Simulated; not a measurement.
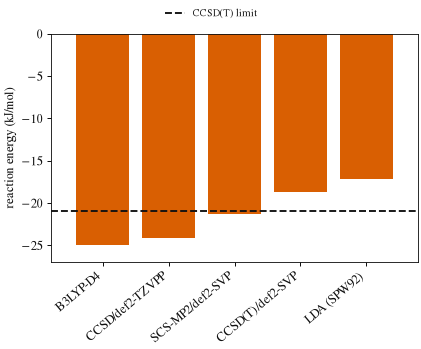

Electronic reaction energy of C₂H₉GeN (CC[NH][GeH3]) + BH₃O (BO) → BGeH₅O (B[O][GeH3]) + C₂H₇N (CCN) (SMILES in brackets) at several levels (functionals in def2-TZVPP unless a basis is named), isolated molecules at PBE0-D4 triple-zeta geometries, minima by their frequencies, no zero-point or thermal terms. The line is frozen-core CCSD(T) at the basis limit (MP2 extrapolated from triple and quadruple zeta, plus CCSD(T) less MP2 in a smaller set). The distance of CCSD/def2-TZVPP, SCS-MP2/def2-SVP and CCSD(T)/def2-SVP to the limit includes basis error.

**What range do the values span, the line included?**

From −24.9 kJ/mol (B3LYP-D4) to −17.1 kJ/mol (LDA (SPW92)).

**Give the values.**

```tsv
level	kJ/mol	less CCSD(T) limit
B3LYP-D4	−24.9	−4.0
CCSD/def2-TZVPP	−24.2	−3.2
SCS-MP2/def2-SVP	−21.3	−0.3
CCSD(T)/def2-SVP	−18.8	2.2
LDA (SPW92)	−17.1	3.8
CCSD(T) limit	−21.0	0.0
```

Caveats: no scalar relativity up to krypton; outer-core shells are correlated without core-valence functions, which makes the correlated values less sure; one conformer of each flexible molecule.
